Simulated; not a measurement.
## Run report: LaH₃O₃, single-point calculation

- system: LaH₃O₃ (P6₃/m, 14 atoms in the cell)
- method: DFT, PBE, plane waves, PAW, no spin polarisation

The structure was built on a prototype by a generator; it need not be a known phase.

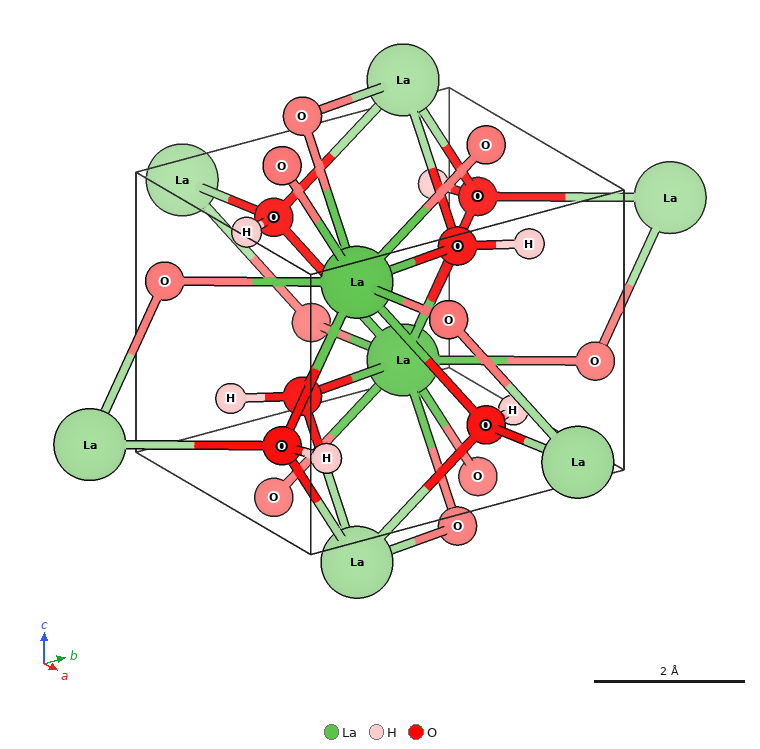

Fig. 1: The structure (ball-and-stick view of the cell of the calculation, seen slightly off an axis; neighbours outside the cell are drawn fainter).

**Input**
```yaml
crystal:
  lattice:
    - [6.6291569594, 0.0, 0.0]
    - [-3.3145784797, 5.7410183325, 0.0]
    - [0.0, 0.0, 3.8493169852]
  atoms:
    - { symbol: La, position: [0.3333333333, 0.6666666667, 0.25] }
    - { symbol: La, position: [0.6666666667, 0.3333333333, 0.75] }
    - { symbol: H, position: [0.2792102238, 0.1466553351, 0.25] }
    - { symbol: H, position: [0.1325548886, 0.2792102238, 0.75] }
    - { symbol: H, position: [0.8533446649, 0.1325548886, 0.25] }
    - { symbol: H, position: [0.7207897762, 0.8533446649, 0.75] }
    - { symbol: H, position: [0.8674451114, 0.7207897762, 0.25] }
    - { symbol: H, position: [0.1466553351, 0.8674451114, 0.75] }
    - { symbol: O, position: [0.3940358883, 0.3116542106, 0.25] }
    - { symbol: O, position: [0.0823816776, 0.3940358883, 0.75] }
    - { symbol: O, position: [0.6883457894, 0.0823816776, 0.25] }
    - { symbol: O, position: [0.6059641117, 0.6883457894, 0.75] }
    - { symbol: O, position: [0.9176183224, 0.6059641117, 0.25] }
    - { symbol: O, position: [0.3116542106, 0.9176183224, 0.75] }
basis:
  ecutwfc: 420
kpoints:
  mp_grid: { grid: [3, 3, 4] }
  band_path:
    path:
      - [[0.0, 0.0, 0.0], [0.5, 0.0, 0.0], [0.33333333, 0.33333333, 0.0], [0.0, 0.0, 0.0], [0.0, 0.0, 0.5], [0.5, 0.0, 0.5], [0.33333333, 0.33333333, 0.5], [0.0, 0.0, 0.5]]
      - [[0.5, 0.0, 0.5], [0.5, 0.0, 0.0]]
      - [[0.33333333, 0.33333333, 0.5], [0.33333333, 0.33333333, 0.0]]
    npoints: 10
hamiltonian:
  xc: pbe
scf:
  occupations: { method: fixed }
  n_extra_bands: 35
output:
  forces: true
  stress: true
  eigenvalues: true
  populations: true
  dos: { projected: true, de: 0.02, nscf_kmesh: { grid: [5, 5, 6] } }
  bader: false
  write_density: true
  write_potential: true
  elf: true
  volumetric_format: npy
```

Launch command:
```bash
dft run input.yaml --threads 2 --pin off --max-ram 5120MiB --backend cpu --events-out ev --progress --plain --runs-dir out
```

**Log**
```
La: projections on atomic orbitals take those of the free atom [Kr 4d10] 4f0 5s2 5p6 5d1 6s2, of charge +0.00 (hamiltonian.pseudopotentials.projection_atoms); the dataset's partial waves leave at most 1.9e-5 of an orbital's norm unspanned inside its sphere
scf.n_extra_bands = 35 over 32 filled bands (N_el = 64.0): the run solves 67 bands
Engine: dft, x86_64-unknown-linux-gnu
Pseudopotentials: kind: paw
Pseudopotential: La, paw, valence charge 11, recommended cutoff 420 eV (normal), La.paw
Pseudopotential: H, paw, valence charge 1, recommended cutoff 420 eV (normal), H.paw
Pseudopotential: O, paw, valence charge 6, recommended cutoff 420 eV (normal), O.paw
Functional definition: PBE
  parameter kappa = 0.804
  parameter beta = 0.06672455060314922
  exchange = pbe_x(kappa = kappa, mu = beta*pi^2/3)
  correlation = pbe_c(beta = beta)
Crystal: 14 atoms, lattice volume = 146.498 Å³
Basis set: ecut = 420 eV, 2797 PW (Γ), exchange–correlation on 90×90×54 points (8 copies of the dense FFT grid, shifted against one another)
Bands: 67, of which v1, the nominal top of the filled ones, is band 32 counted from 1 (31 counted from 0)
Symmetry: 12 space group operations
Space group: P63/m (ITA 176), of the structure as read, at distance tolerance 5.3e-5 Å
k-points: 9 of 36
Non-local potential: La, projectors of the file, l = 0: 3, l = 1: 2, l = 2: 2, l = 3: 3
Non-local potential: H, projectors of the file, l = 0: 2, l = 1: 1
Non-local potential: O, projectors of the file, l = 0: 2, l = 1: 2, l = 2: 1
PAW form: soft (Blöchl's): semilocal exchange-correlation on the pseudo side does not see the compensation charge
PAW one-centre angular grid: La, 590 points (default); XC on 64 Gauss nodes
PAW one-centre angular grid: H, 110 points (default); XC on 64 Gauss nodes
PAW one-centre angular grid: O, 110 points (default); XC on 64 Gauss nodes
Initial density: superposition of atomic densities (neutral atoms: chi_scale 0, normalization atom), corrected by the library's trained network
Initial wavefunctions: pseudopotential atomic-orbital guess
Functional: x = pbe(κ = 0.804, μ = 0.2195149727645171), c = pbe(β = 0.06672455060314922)
SCF iter   1: F=—  HF=-16012.251063 eV  |F-HF|=—  |Δ(HF+E_count)|=         —  Δρ=2.45e-3  dr2=5.19e-3  ethr=1.77e-3  ⟨swp⟩=4.0  Hψ=1992  notcnv=0  defer=238
preconditioner: auto → Resta (q_TF=auto, 2.377 Å⁻¹)  ε∞=3.4  [insulator: Δε(μ)=3.637 eV  Ē_g=15.412 eV  n_scr=32 (ndim 8)  ℏωp=23.8 eV  f_vac=0.056  ε∞_Penn≈3.4]
SCF iter   2: F=—  HF=-16012.252383 eV  |F-HF|=—  |Δ(HF+E_count)|=   1.32e-3  Δρ=1.38e-3  dr2=1.33e-3  ethr=8.10e-6  ⟨swp⟩=2.0  Hψ=1008  notcnv=0  defer=295
SCF iter   3: F=—  HF=-16012.253297 eV  |F-HF|=—  |Δ(HF+E_count)|=   9.14e-4  Δρ=2.93e-4  dr2=1.26e-4  ethr=2.07e-6  ⟨swp⟩=2.3  Hψ=638  notcnv=0  defer=295
SCF iter   4: F=—  HF=-16012.253331 eV  |F-HF|=—  |Δ(HF+E_count)|=   3.44e-5  Δρ=1.77e-4  dr2=3.37e-5  ethr=1.98e-7  ⟨swp⟩=2.1  Hψ=675  notcnv=0  defer=244
SCF iter   5: F=—  HF=-16012.253318 eV  |F-HF|=—  |Δ(HF+E_count)|=   1.33e-5  Δρ=3.32e-5  dr2=1.82e-6  ethr=5.27e-8  ⟨swp⟩=2.0  Hψ=601  notcnv=0  defer=218
SCF iter   6: F=—  HF=-16012.253321 eV  |F-HF|=—  |Δ(HF+E_count)|=   2.60e-6  Δρ=6.88e-6  dr2=1.23e-7  ethr=2.84e-9  ⟨swp⟩=2.0  Hψ=664  notcnv=0  defer=218
SCF iter   7: F=-16012.253321 eV  HF=-16012.253321 eV  |F-HF|=1.12e-8  |Δ(HF+E_count)|=   1.95e-7  Δρ=1.33e-6  dr2=5.36e-9  ethr=1.56e-10  ⟨swp⟩=18.1  Hψ=5032  notcnv=0
SCF 1 converged in 7 iterations: F = -16012.253321 eV  dr2 = 5.36e-9
  greatest PAW one-centre occupation: 0.973 electrons in one spin orbital (limit 2), on the La atom at site 1 (counted from 0), in its partial waves of l = 0
NSCF: frozen V_eff on 93 k-points
NSCF: frozen V_eff on 20 k-points
SCF converged after 7 iterations
Free energy (F): -16012.253321 eV
Harris-Foulkes:  -16012.253321 eV  (|F-HF|=1.12e-8)
Internal energy: -16012.253321 eV  (E = F + TS)
E sigma→0 (E₀):  -16012.253321 eV
Fermi energy:    5.449180 eV
--- Per-component energies (eV) ---
  E_band       = -234.784979
  E_kinetic    = 1519.770811
  E_local      = -3375.552370  (includes V_loc(G=0)·N_el)
  E_nonlocal   = 490.404618
  E_hartree    = 1204.919564
  E_xc         = -776.355899
  E_vxc        = -930.612155  (∫ρ·V_xc dr)
  E_paw        = -11786.707376  (= ΣΔE_a)
  E_vpaw       = -348.643947  (= ΣTr[D̂ρ^β])
  E_aug_tail   = 0.007253  (compensation charges beyond the density's cutoff)
  E_ewald      = -3288.739921
  E_smearing   = -0.000000  (= −TS)
  E_closure    = 0.000000  (closes the sum)
  Σ components = -16012.253321   (vs F -16012.253321, Δ=0.00e0)
--- Forces (eV/Å), atoms counted from 1 ---
  atom   1  La     0.00000000    -0.00000000     0.00000000
  atom   2  La    -0.00000000     0.00000000     0.00000000
  atom   3  H     -0.00044763    -0.00026062     0.00000000
  atom   4  H      0.00000189    -0.00051797     0.00000000
  atom   5  H      0.00044952    -0.00025735     0.00000000
  atom   6  H      0.00044763     0.00026062     0.00000000
  atom   7  H     -0.00000189     0.00051797     0.00000000
  atom   8  H     -0.00044952     0.00025735     0.00000000
  atom   9  O     -0.00000597    -0.00000882     0.00000000
  atom  10  O      0.00000466    -0.00000958     0.00000000
  atom  11  O      0.00001063    -0.00000076     0.00000000
  atom  12  O      0.00000597     0.00000882     0.00000000
  atom  13  O     -0.00000466     0.00000958     0.00000000
  atom  14  O     -0.00001063     0.00000076     0.00000000
  max |Σ_I F_I| component: 4.19e-18 eV/Å
--- Stress (GPa, compression-positive) ---
        0.003100       0.000000       0.000000
       -0.000000       0.003100       0.000000
        0.000000       0.000000       0.004477
  P = ⅓ Tr σ = 0.0036 GPa (0.036 kbar)
--- Band table (eV; the first three rows and the last of 9) ---
  k-point 0: bands = ["-24.4104", "-24.3324", "-12.5037", "-12.4014", "-12.4014", "-12.3027", "-12.3027", "-11.8443", "-7.9021", "-7.7734", "-7.7734", "-7.7441", "-7.6902", "-7.6902", "-0.1316", "0.4190", "0.4190", "0.8484", "0.8484", "0.9947", "2.9316", "3.2777", "3.6030", "3.6030", "3.9462", "3.9462", "3.9703", "4.2452", "4.2452", "4.7953", "4.7953", "5.4492", "9.1164", "10.2474", "10.4182", "10.4182", "10.4221", "10.4671", "10.4711", "10.4900", "10.4900", "10.5706", "10.5706", "10.5953", "10.6162", "10.6162", "10.6727", "11.2652", "11.4182", "11.4182", "12.2286", "12.2286", "12.9581", "13.9628", "13.9628", "14.1028", "14.1028", "15.0491", "15.0491", "15.2685", "15.3891", "16.9194", "16.9194", "18.1045", "19.3768", "19.8542", "19.8542"]
  k-point 1: bands = ["-24.3642", "-24.3085", "-12.6143", "-12.2981", "-12.2981", "-12.2263", "-12.2263", "-12.2020", "-7.9082", "-7.9082", "-7.8544", "-7.8544", "-7.8016", "-7.7833", "0.2275", "0.4581", "0.4581", "0.6391", "0.6391", "0.9786", "3.0980", "3.6853", "3.7306", "3.7306", "3.8714", "3.8714", "4.1227", "4.2873", "4.2873", "4.6276", "4.8110", "4.8110", "9.9948", "10.2365", "10.3300", "10.3963", "10.3963", "10.4432", "10.4432", "10.4641", "10.4696", "10.5742", "10.5742", "10.6001", "10.6001", "10.6025", "10.6044", "11.5154", "11.5154", "11.5486", "12.5568", "12.5568", "13.4469", "13.7764", "13.7764", "14.0016", "14.0016", "14.7550", "15.5249", "15.5249", "16.1759", "16.8848", "16.8848", "18.1548", "19.1289", "19.1289", "19.9209"]
  k-point 2: bands = ["-24.3008", "-24.3008", "-12.6285", "-12.6285", "-12.1661", "-12.1661", "-12.1661", "-12.1661", "-8.0379", "-8.0379", "-8.0379", "-8.0379", "-7.7667", "-7.7667", "0.5013", "0.5013", "0.5013", "0.5013", "0.7553", "0.7553", "3.4988", "3.4988", "3.7587", "3.7587", "3.7587", "3.7587", "4.3318", "4.3318", "4.5754", "4.5754", "4.5754", "4.5754", "10.2415", "10.2415", "10.4447", "10.4447", "10.4447", "10.4447", "10.4467", "10.4467", "10.5336", "10.5336", "10.5336", "10.5336", "10.6030", "10.6030", "11.2159", "11.2159", "12.2584", "12.2584", "12.2584", "12.2584", "13.9130", "13.9130", "13.9130", "13.9130", "14.2047", "14.2047", "16.0408", "16.0408", "16.0408", "16.0408", "18.4352", "18.4352", "19.8234", "19.8234", "19.8234"]
  k-point 8: bands = ["-24.3006", "-24.3006", "-12.6837", "-12.6837", "-12.2151", "-12.2151", "-12.0748", "-12.0748", "-8.1503", "-8.1503", "-7.9892", "-7.9892", "-7.6100", "-7.6100", "0.1721", "0.1721", "0.2195", "0.2195", "0.9928", "0.9928", "3.3928", "3.3928", "3.7099", "3.7099", "3.9168", "3.9168", "4.5135", "4.5135", "4.5829", "4.5829", "4.7338", "4.7338", "10.2927", "10.2927", "10.3333", "10.3333", "10.4160", "10.4160", "10.4859", "10.4859", "10.4859", "10.4859", "10.4983", "10.4983", "10.5890", "10.5890", "11.3625", "11.3625", "12.8932", "12.8932", "13.0679", "13.0679", "13.4652", "13.4652", "13.9507", "13.9507", "13.9511", "13.9511", "14.6303", "14.6303", "15.8302", "15.8302", "19.5043", "19.5043", "19.9326", "19.9326", "19.9380"]
--- Löwdin populations: 14 sites ---
  site symbol       q [e]
     0     La      9.9096
     1     La      9.9096
     2      H      0.6455
     3      H      0.6455
     4      H      0.6455
     5      H      0.6455
     6      H      0.6455
     7      H      0.6455
     8      O      6.6598
     9      O      6.6598
    10      O      6.6598
    11      O      6.6598
    12      O      6.6598
    13      O      6.6598
  spilling = 0.005452 (of n_electrons = 64.000000)
```

**Results in brief**

| quantity | value |
| --- | --- |
| outcome | converged |
| space group (tolerance 0.01 Å) | P6₃/m (176) |
| electrons treated | 64 |
| free energy | −16012.2533 eV |
| Fermi energy | 5.449 eV |
| gap on the k-point mesh | 3.67 eV |
| gap on the band path | 3.67 eV |
| pressure | 0.00 GPa |
| largest force (length of the vector) | 0.001 eV/Å |
| hardware | 2 threads of Intel Xeon @ 2.50GHz (Skylake/Cascade Lake), 256 GiB of memory available, shared host |
| wall time | 28 s (CPU time 55 s) |
| peak memory | 0.76 GiB |

**Notes**

These settings are looser than, or depart from, a standard set-up, so the numbers are not reference values for this system.
